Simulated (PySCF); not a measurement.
# C₅H₈GeO₂ (SMILES O=[C](O)[GeH]1[CH2]C=C[CH2]1): what the fields show

| atom | x (Å) | y (Å) | z (Å) |
| --- | --- | --- | --- |
| O | 2.9270 | -1.8519 | -0.3143 |
| C | 2.1473 | -0.9527 | -0.1781 |
| O | 2.5081 | 0.3202 | -0.0254 |
| Ge | 0.1541 | -1.0638 | -0.1380 |
| C | -0.7349 | 0.2033 | -1.3963 |
| C | -1.4731 | 1.1371 | -0.4853 |
| C | -1.4369 | 0.9740 | 0.8256 |
| C | -0.6579 | -0.1506 | 1.4384 |
| H | 3.4757 | 0.4289 | -0.0377 |
| H | -0.2360 | -2.5171 | -0.3090 |
| H | -0.0276 | 0.7584 | -2.0145 |
| H | -1.4289 | -0.2949 | -2.0747 |
| H | -2.0290 | 1.9435 | -0.9426 |
| H | -1.9613 | 1.6401 | 1.4961 |
| H | -1.3192 | -0.8049 | 2.0082 |
| H | 0.0849 | 0.2392 | 2.1361 |

Geometry: GFN2-xTB.

Computed with PySCF 2.14.0, wB97X-D/def2-SVPD, SCF density, gas phase.

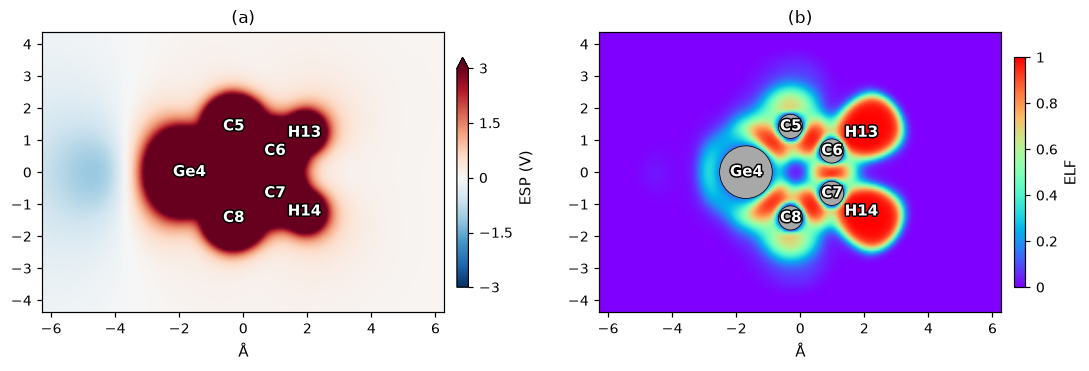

Figure 1. (a) electrostatic potential; (b) ELF on the plane of atoms Ge4, C5 and C6. Grey discs cover the atomic cores in the ELF map.

> What does the map show?

The plane passes through Ge, C and H nuclei.
C–C (1.32 Å): the ELF peaks at about 0.95 between the atoms; a short, multiple covalent bond.
C–Ge (1.99 Å): the ELF peaks at about 0.95 in the valence shell of C, 0.7 Å from its nucleus, and is about 0.75 at the midpoint.
C–C (1.50 Å): the ELF peaks at about 0.95 between the atoms, as expected for a covalent bond.
C–H (1.08 Å): the ELF climbs to about 1 towards the hydrogen, as it does in any bond to H: a covalent bond by its length.
In this plane, outside the dense part of the molecule, the potential is most negative (−1.1 V) near O1, which lies off the plane.

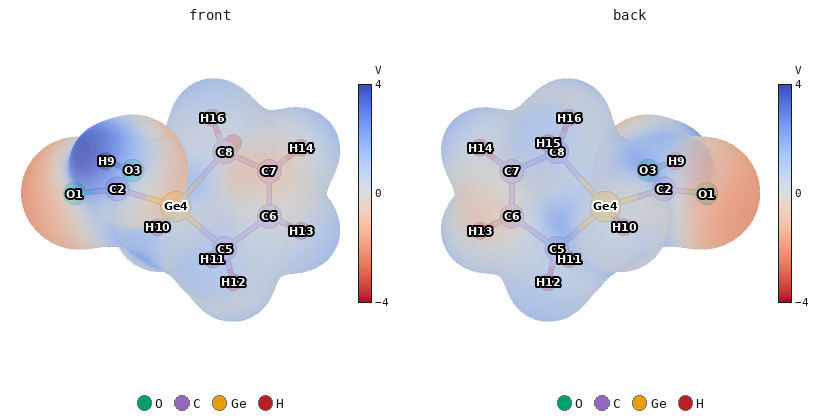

Figure 2. The electrostatic potential painted on the density surface at 0.004 e/bohr³, seen from the front and from behind; red is negative and blue positive.

> Where is the surface potential most negative and most positive?

The most negative region (about −1.8 V, or −42 kcal/mol for a unit charge) lies over O1, the most positive (about +3.6 V, or +83 kcal/mol for a unit charge) over H9. O1 is a likely acceptor of a hydrogen bond.

> What dipole moment does the calculation give?

Its dipole moment is 2.09 D.

Timing: the TDDFT wB97X-D/def2-SVPD run behind this (16 atoms in its input) took 2.6 min of wall time on one thread of Arm Neoverse N1, with a peak memory of 1.1 GiB. The host was shared, so the time is rough.
